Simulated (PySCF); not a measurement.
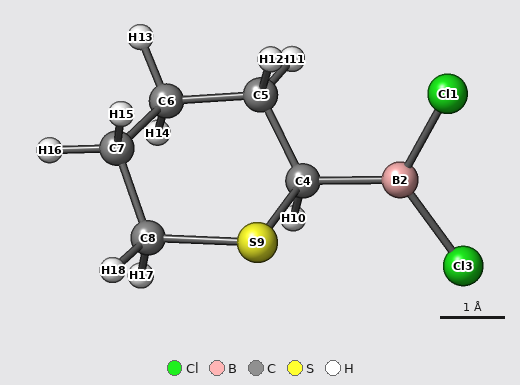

Fig. 1: The input geometry of run 1 (ball-and-stick view, seen at a tilt; atoms are numbered from 1 in the order of the input). Bond lengths as drawn: B–C 1.57 Å, B–Cl 1.75 Å, C–C 1.52 to 1.53 Å, C–H 1.10 to 1.11 Å and C–S 1.82 to 1.84 Å.

## What a change does: NMR shielding calculation on C$_{5}$H$_{9}$BCl$_{2}$S

System: C$_{5}$H$_{9}$BCl$_{2}$S.
Method of run 1: GIAO KT2/pcSseg-1 NMR shielding, non-relativistic, gas phase (PySCF 2.14.0).

The geometry comes from this level: PBE0-D3(BJ)/def2-SVP. Text and figures count atoms from 1; the logs count them from 0 in places.

## Input, run 1
```
{"job": {"kind": "nmr", "xc": "KT2", "basis": "pcSseg-1", "pop": false}, "charge": 0, "multiplicity": 1}
Cl     5.498916     1.365882     0.904307
B      4.900698     0.216614    -0.270363
Cl     6.062162    -0.747863    -1.152712
C      3.360463     0.035814    -0.524077
C      2.478354     1.233346    -0.181479
C      0.999291     0.983216    -0.455988
C      0.425873    -0.191412     0.329952
C      1.147631    -1.498288     0.045410
S      2.910296    -1.439164     0.475676
H      3.224179    -0.251596    -1.582825
H      2.818683     2.106622    -0.764274
H      2.626231     1.489201     0.880572
H      0.427325     1.895243    -0.221802
H      0.856170     0.800545    -1.536949
H      0.485073     0.020105     1.411021
H     -0.643071    -0.314630     0.085340
H      1.051467    -1.781159    -1.017057
H      0.736634    -2.324914     0.644949
```

The first line tells a small driver script what to run in PySCF; the rest is the geometry in Å.

Launched with:
```bash
OMP_NUM_THREADS=1 python <driver script> task.json out
```

Hardware: 1 CPU thread, shared host.

## Output (run 1)
```
coarse grid: 16968 points
cycle   1  E = -1553.1982873096  dE =  8.670e-01  |g| = 5.403e-01  |ddm| = 3.974e+00
cycle   2  E = -1553.1162776470  dE =  8.201e-02  |g| = 7.781e-01  |ddm| = 1.325e+00
cycle   3  E = -1553.2688674085  dE = -1.526e-01  |g| = 1.410e-01  |ddm| = 8.616e-01
cycle   4  E = -1553.2737840822  dE = -4.917e-03  |g| = 2.686e-02  |ddm| = 2.188e-01
cycle   5  E = -1553.2739418391  dE = -1.578e-04  |g| = 1.381e-02  |ddm| = 4.908e-02
cycle   6  E = -1553.2739900167  dE = -4.818e-05  |g| = 3.620e-03  |ddm| = 1.889e-02
cycle   7  E = -1553.2739932305  dE = -3.214e-06  |g| = 1.245e-03  |ddm| = 5.670e-03
final grid: 150840 points
cycle   8  E = -1553.3190950170  dE = -2.268e-04  |g| = 3.127e-02  |ddm| = 6.538e-02
cycle   9  E = -1553.3186493957  dE =  4.456e-04  |g| = 4.899e-02  |ddm| = 7.953e-02
cycle  10  E = -1553.3192515984  dE = -6.022e-04  |g| = 8.221e-03  |ddm| = 6.265e-02
cycle  11  E = -1553.3192684546  dE = -1.686e-05  |g| = 2.466e-03  |ddm| = 1.150e-02
cycle  12  E = -1553.3192701106  dE = -1.656e-06  |g| = 5.051e-04  |ddm| = 3.264e-03
cycle  13  E = -1553.3192701750  dE = -6.440e-08  |g| = 8.691e-05  |ddm| = 6.244e-04
cycle  14  E = -1553.3192701768  dE = -1.793e-09  |g| = 2.837e-05  |ddm| = 1.026e-04
cycle  15  E = -1553.3192701770  dE = -2.219e-10  |g| = 5.584e-06  |ddm| = 3.312e-05
converged SCF energy = -1553.3192701770

GIAO shielding tensors (ppm)
atom      isotropic    diamagn.    paramagn.     s11        s22        s33       span
  0 Cl     659.138    1146.566    -487.428    368.018    697.837    911.558    543.540
  1 B       43.867     193.033    -149.166     10.147     40.795     80.659     70.512
  2 Cl     646.074    1145.373    -499.299    376.868    723.427    837.927    461.059
  3 C      136.778     251.331    -114.553    125.744    134.639    149.952     24.208
  4 C      149.969     248.902     -98.933    138.788    151.519    159.601     20.813
  5 C      153.582     247.640     -94.058    146.593    154.762    159.390     12.797
  6 C      152.180     248.572     -96.392    140.118    153.580    162.842     22.724
  7 C      144.724     248.288    -103.564    135.496    145.143    153.533     18.037
  8 S      459.676    1057.195    -597.519    307.189    487.509    584.331    277.141
  9 H       28.322      30.558      -2.236     24.946     27.843     32.176      7.229
 10 H       29.383      29.567      -0.184     24.189     29.137     34.822     10.633
 11 H       29.403      30.724      -1.321     24.954     29.757     33.498      8.544
 12 H       29.384      31.577      -2.193     24.502     27.513     36.136     11.634
 13 H       29.966      32.174      -2.209     26.479     28.225     35.193      8.713
 14 H       29.610      31.542      -1.932     26.714     27.375     34.740      8.026
 15 H       29.347      32.663      -3.316     24.689     26.972     36.381     11.692
 16 H       28.289      30.348      -2.060     22.970     27.583     34.313     11.344
 17 H       28.629      29.212      -0.582     23.461     26.483     35.944     12.483
```

For run 2 the input was changed thus:
```diff
-"xc": "KT2"
+"xc": "PBE0"
-"pop": false
```

Predict how the results change.

The total energies belong to different methods, so their difference says nothing on which is more stable or more accurate. The HOMO goes from −5.45 to −6.60 eV. The LUMO goes from −2.52 to −1.59 eV. The dipole moment goes from 2.85 to 3.06 D. Of all shieldings, the largest change is that of S9, by +17.5 ppm. The functional changes from KT2 to PBE0. Exact exchange removes part of the self-interaction error of semilocal functionals, which pushes filled and empty levels apart. The SCF takes 14 iterations against 15.

## Output (run 2)
```
coarse grid: 16968 points
cycle   1  E = -1538.5973628418  dE =  1.077e+00  |g| = 3.803e-01  |ddm| = 3.910e+00
cycle   2  E = -1538.5884603127  dE =  8.903e-03  |g| = 4.478e-01  |ddm| = 8.018e-01
cycle   3  E = -1538.6389482562  dE = -5.049e-02  |g| = 6.274e-02  |ddm| = 4.468e-01
cycle   4  E = -1538.6398333505  dE = -8.851e-04  |g| = 2.601e-02  |ddm| = 1.066e-01
cycle   5  E = -1538.6399922995  dE = -1.589e-04  |g| = 8.956e-03  |ddm| = 3.542e-02
cycle   6  E = -1538.6400123100  dE = -2.001e-05  |g| = 1.924e-03  |ddm| = 1.178e-02
cycle   7  E = -1538.6400130416  dE = -7.315e-07  |g| = 6.284e-04  |ddm| = 2.637e-03
final grid: 150840 points
cycle   8  E = -1538.6937931698  dE = -5.629e-05  |g| = 8.594e-03  |ddm| = 3.406e-02
cycle   9  E = -1538.6937808395  dE =  1.233e-05  |g| = 1.081e-02  |ddm| = 1.740e-02
cycle  10  E = -1538.6938102174  dE = -2.938e-05  |g| = 1.172e-03  |ddm| = 1.138e-02
cycle  11  E = -1538.6938105083  dE = -2.909e-07  |g| = 2.448e-04  |ddm| = 1.645e-03
cycle  12  E = -1538.6938105214  dE = -1.306e-08  |g| = 9.383e-05  |ddm| = 3.163e-04
cycle  13  E = -1538.6938105236  dE = -2.200e-09  |g| = 2.556e-05  |ddm| = 1.248e-04
cycle  14  E = -1538.6938105238  dE = -1.646e-10  |g| = 7.231e-06  |ddm| = 3.510e-05
converged SCF energy = -1538.6938105238

GIAO shielding tensors (ppm)
atom      isotropic    diamagn.    paramagn.     s11        s22        s33       span
  0 Cl     672.267    1144.413    -472.147    365.209    722.741    928.850    563.641
  1 B       38.059     190.474    -152.416     -2.202     34.703     81.675     83.877
  2 Cl     659.515    1143.434    -483.919    373.737    743.641    861.168    487.431
  3 C      141.347     251.083    -109.736    129.075    140.214    154.753     25.678
  4 C      153.371     247.461     -94.089    143.473    154.202    162.439     18.965
  5 C      156.852     246.038     -89.186    150.644    157.228    162.683     12.039
  6 C      155.547     247.020     -91.474    144.502    156.568    165.570     21.068
  7 C      148.470     246.460     -97.990    140.303    148.354    156.754     16.451
  8 S      477.189    1054.879    -577.690    326.159    487.125    618.283    292.124
  9 H       28.671      30.245      -1.575     25.096     27.951     32.965      7.869
 10 H       29.612      29.843      -0.231     24.072     29.332     35.434     11.362
 11 H       29.539      30.396      -0.857     24.822     29.826     33.968      9.146
 12 H       29.576      31.289      -1.713     24.381     27.560     36.787     12.407
 13 H       30.182      31.711      -1.530     26.463     28.231     35.851      9.388
 14 H       29.790      31.110      -1.321     26.714     27.328     35.327      8.612
 15 H       29.553      32.118      -2.565     24.526     27.089     37.045     12.519
 16 H       28.631      29.799      -1.169     23.239     27.637     35.016     11.777
 17 H       28.855      28.920      -0.065     23.380     26.539     36.648     13.268
```

## The two runs side by side

```tsv
quantity	run 1	run 2
outcome	converged	converged
total energy (hartree)	−1553.319270	−1538.693811
HOMO (eV)	−5.45	−6.60
LUMO (eV)	−2.52	−1.59
dipole moment (D)	2.85	3.06
shielding of Cl1 (ppm)	659.1	672.3
shielding of B2 (ppm)	43.9	38.1
shielding of Cl3 (ppm)	646.1	659.5
shielding of C4 (ppm)	136.8	141.3
shielding of C5 (ppm)	150.0	153.4
shielding of C8 (ppm)	144.7	148.5
shielding of S9 (ppm)	459.7	477.2
SCF iterations	15	14
basis functions	219	219
wall time (shared host)	57 s	54 s
```

Hardware for the timed runs behind this: one thread of Arm Neoverse V1. The machines were shared with other jobs.
